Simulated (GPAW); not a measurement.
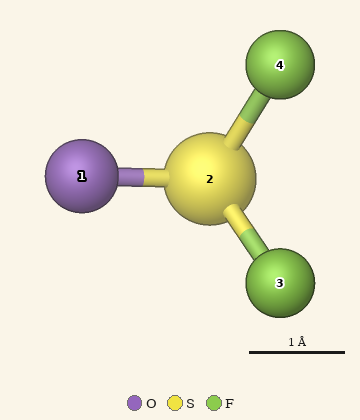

Fig. 1: The structure (ball-and-stick view, seen at a tilt; atoms are numbered from 1 in the order of the input).

Run report: SOF2, core level calculation

SOF2, computed with DELTA-SCF (BLYP)/real-space grid, scalar-relativistic datasets (GPAW 26.7.0).

The geometry comes from this level: PBE0-D4/def2-TZVP.

Input file (mol.py)
```python
from ase import Atoms
from gpaw import GPAW, setup_paths
from gpaw.atom.configurations import parameters
from gpaw.atom.generator import Generator

# Set up the molecule
molecule = Atoms(["O", "S", "F", "F"],
    positions=[[  0.932400,   0.066600,  -1.017800],
               [ -0.151300,  -0.426200,  -0.245700],
               [ -1.124400,   0.804200,   0.000400],
               [  0.343300,  -0.444600,   1.263100]])
molecule.center(vacuum=5.0)

# No datasets are shipped for this functional: make them
for symbol in ["F", "O", "S"]:
    Generator(symbol, xcname="BLYP", scalarrel=True, nofiles=True, txt=None).run(**parameters[symbol])
setup_paths.insert(0, ".")

# DFT calculator
dft = GPAW(mode="fd",
           h=0.2,
           xc="BLYP",
           eigensolver="davidson",
           maxiter=150,
           poissonsolver={"name": "fd"},
           symmetry="off",
           txt="mol.txt")
molecule.calc = dft
e0 = molecule.get_potential_energy() + dft.get_reference_energy()

# Core-hole setup
Generator("O", xcname="BLYP", scalarrel=True, corehole=(1, 0, 1.0), nofiles=True, txt=None).run(name="ch1s", **parameters["O"])
setup_paths.insert(0, ".")
dft = GPAW(mode="fd",
           h=0.2,
           xc="BLYP",
           eigensolver="davidson",
           maxiter=150,
           poissonsolver={"name": "fd"},
           symmetry="off",
           setups={0: "ch1s"},
           spinpol=True,
           txt="corehole.txt")
molecule.calc = dft
e1 = molecule.get_potential_energy() + dft.get_reference_energy()
be = e1 - e0
print(f"O 1s binding energy = {be:.2f} eV")
```

Run on 1 thread of Intel Xeon (Granite Rapids), 12 GiB of memory available, shared host.

Launched with:
```bash
python mol.py > mol.log
```

Log
```
O 1s binding energy = 539.25 eV
```

Summary

| quantity | value |
| --- | --- |
| outcome | converged |
| wall time | 78 s |
| peak memory | 0.77 GiB |

Notes

Further notes kept with the run: datasets made with stock radii, not tested.
